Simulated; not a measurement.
WH3Cl4F: several calculations on one system

## 1. Relaxation

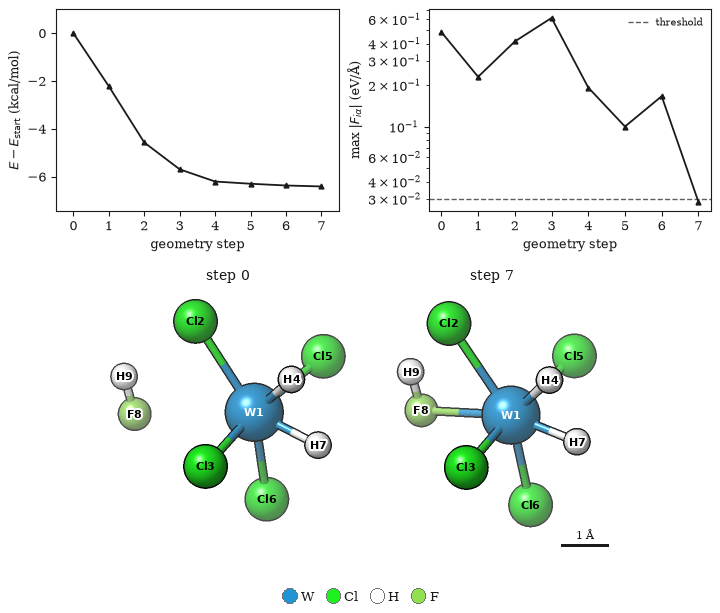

First and last geometry of a relaxation of WH3Cl4F, with the history of the run. A ball-and-stick model, seen at a tilt.

The run was meant to prepare an end point of a later path (reaction) calculation, from a guessed geometry; whether the relaxed structure still is that end point isn't judged here.

The calculation used an electronic-structure code, RKS PBE/def2-SVP.

Input file:
```yaml
crystal:
  periodic: [false, false, false]
  atoms:
    - { symbol: W, position_ang: [0.062211, -0.16011, 0.043729] }
    - { symbol: Cl, position_ang: [0.381936, 0.758306, 2.222704] }
    - { symbol: Cl, position_ang: [2.150058, 0.466062, -0.61637] }
    - { symbol: H, position_ang: [-0.274234, 1.472448, -0.145993] }
    - { symbol: Cl, position_ang: [-2.189239, -0.290414, 0.386806] }
    - { symbol: Cl, position_ang: [0.061077, -2.066638, -1.297774] }
    - { symbol: H, position_ang: [-0.397692, 0.430532, -1.449508] }
    - { symbol: F, position_ang: [1.325177, -2.241233, 1.864016] }
    - { symbol: H, position_ang: [1.326906, -1.603652, 2.546291] }
basis:
  gaussian: { orbitals: def2-SVP }
hamiltonian:
  xc: pbe
relax:
  f_tol: 0.03
  max_steps: 50
```

Launched with:
```bash
dft run input.yaml --threads 4 --pin off --max-ram 5120MiB --backend cpu --events-out ev --progress --plain --runs-dir out
```

### What do the curves and the structures tell?

It converged. The largest move after the best rigid fit is that of H9, 0.55 Å. By element the largest moves are H 0.55 Å, F 0.53 Å, Cl 0.32 Å, W 0.19 Å. Some distances before and after: W1–F8 3.040 → 2.359 Å, W1–H9 3.154 → 2.519 Å, Cl2–H9 2.564 → 1.942 Å, W1–Cl2 2.386 → 2.452 Å. New bonds form, among them: W1–F8 (3.04 → 2.36 Å). Among the angles between lasting bonds that change: Cl2–W1–Cl6 147.2° → 152.4°, Cl2–W1–H7 135.8° → 131.1°, H4–W1–Cl6 136.9° → 132.5°. After 7 geometry steps the energy has fallen by 6.40 kcal/mol. Largest force component: 0.48 eV/Å at the start, 0.029 eV/Å at the end.

```
step  E − E(0), kcal/mol  largest force component, eV/Å
   0                0.00                         0.4842
   1               -2.21                         0.2298
   2               -4.56                         0.4144
   3               -5.69                         0.6133
   4               -6.20                         0.1922
   5               -6.29                         0.1003
   6               -6.36                         0.1663
   7               -6.40                         0.0286
```

Limits of the set-up: the start holds two separate molecules, 2.6 Å apart at their closest, whose relative position is a soft coordinate and is computed without a dispersion correction.

## 2. Relaxation

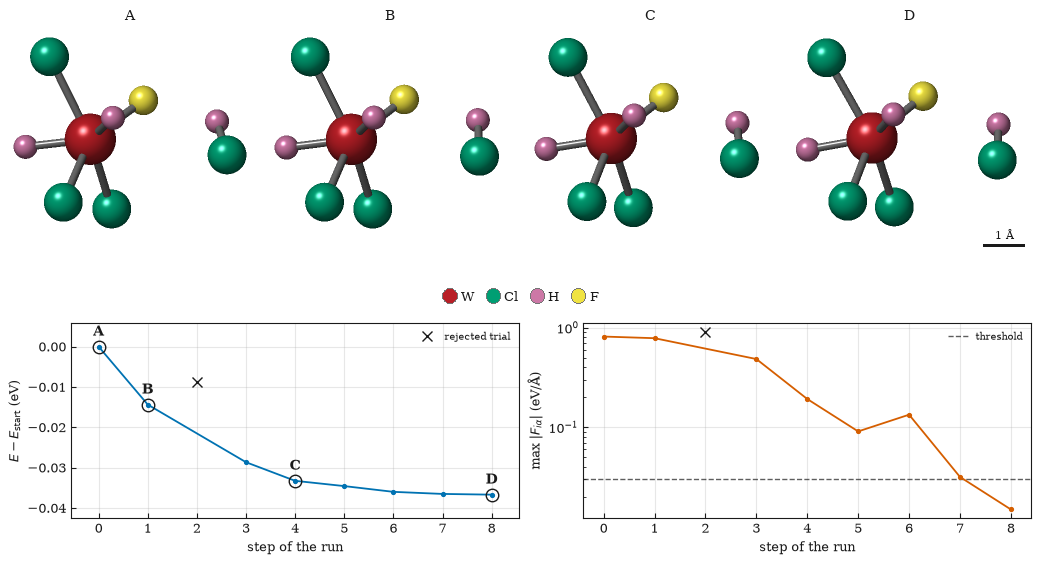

Frames of a relaxation of WH$_{3}$Cl$_{4}$F, marked on the history of the run. The picture is a ball-and-stick view, seen face on.

The run was meant to prepare an end point of a later path (reaction) calculation, from a guessed geometry; whether the relaxed structure still is that end point isn't judged here.

The calculation used RKS PBE/def2-SVP.

Input file:
```yaml
crystal:
  periodic: [false, false, false]
  atoms:
    - { symbol: W, position_ang: [0.267812, -0.357065, -0.262102] }
    - { symbol: Cl, position_ang: [-0.164104, -0.479524, 3.298669] }
    - { symbol: Cl, position_ang: [1.967604, 0.955164, -1.134447] }
    - { symbol: H, position_ang: [0.245355, 1.034127, 0.698061] }
    - { symbol: Cl, position_ang: [-1.826111, 0.561303, -0.518331] }
    - { symbol: Cl, position_ang: [-0.745795, -2.443029, -0.165397] }
    - { symbol: H, position_ang: [0.108389, -0.400479, -1.941048] }
    - { symbol: F, position_ang: [1.626029, -1.118221, 0.783485] }
    - { symbol: H, position_ang: [0.967021, -0.986976, 2.79501] }
basis:
  gaussian: { orbitals: def2-SVP }
hamiltonian:
  xc: pbe
relax:
  f_tol: 0.03
  max_steps: 50
```

Run as
```bash
dft run input.yaml --threads 4 --pin off --max-ram 5120MiB --backend cpu --events-out ev --progress --plain --runs-dir out
```

What happens along the run?

Answer. Cl2 moves most after the best rigid fit: 0.28 Å. Largest moves by element: Cl 0.28 Å, F 0.11 Å, H 0.10 Å, W 0.06 Å. Some distances before and after: W1–Cl2 3.589 → 3.322 Å, Cl2–H9 1.338 → 1.303 Å, W1–F8 1.875 → 1.903 Å. Among the angles between lasting bonds that change: H4–W1–Cl6 135.2° → 137.4°, Cl3–W1–Cl6 147.6° → 145.5°. The energy falls by 0.037 eV in 7 accepted moves (8 points after the start). The largest force component goes from 0.81 to 0.015 eV/Å. The line search rejected the trial step at point 2 of the run, counted from 0. The run took 13 s on 4 threads of INTEL(R) XEON(R) PLATINUM 8581C CPU @ 2.10GHz (Emerald Rapids), on a shared host, peak memory 0.23 GiB. From step 0 to 1: Cl2 moves most (0.19 Å), energy −0.014 eV. From step 1 to 4: H9 moves most (0.08 Å), energy −0.019 eV. From step 4 to 8: Cl2 moves most (0.07 Å), energy −0.003 eV.

## 3. Path

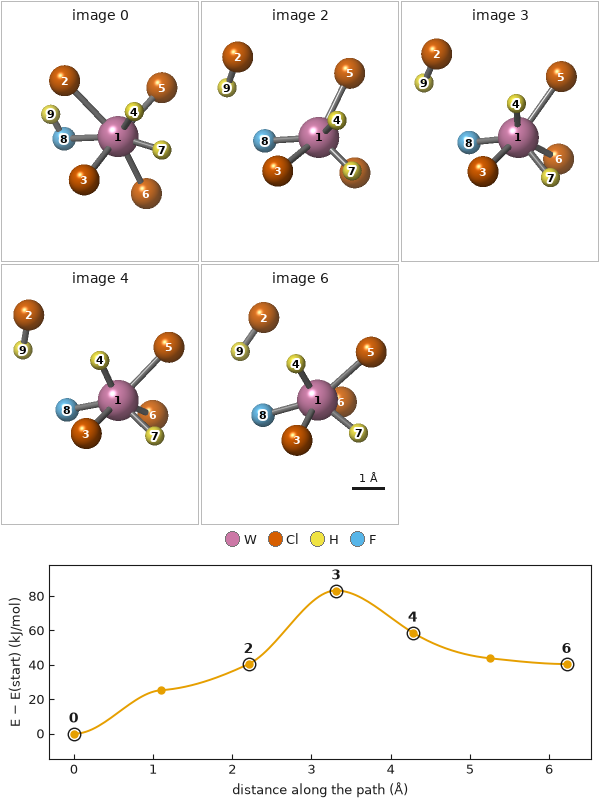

A nudged-elastic-band calculation for WH3Cl4F. Images are numbered from 0 (start) to 6 (end). Style: ball-and-stick. Shown from a free direction.

Computed with RKS PBE/def2-SVP. Set-up: 5 movable images; climbing image; force threshold 0.05 eV/Å; iteration limit 60; starting path through a guess of the saddle point.

Q: Describe the mechanism and the energy profile.

A: Forward barrier 83.2 kJ/mol, backward barrier 42.8 kJ/mol, with image 3 at the top; the reaction energy is +40.4 kJ/mol. Breaking: F8–H9 (0.99 → 2.37 at the top → 2.23 Å), W1–Cl2 (2.45 → 3.66 at the top → 3.32 Å). Forming: Cl2–H9 (1.94 → 1.30 at the top → 1.30 Å). The band is converged. At the top, the vibrational analysis gives one imaginary mode (159i cm⁻¹), as a transition state must have.
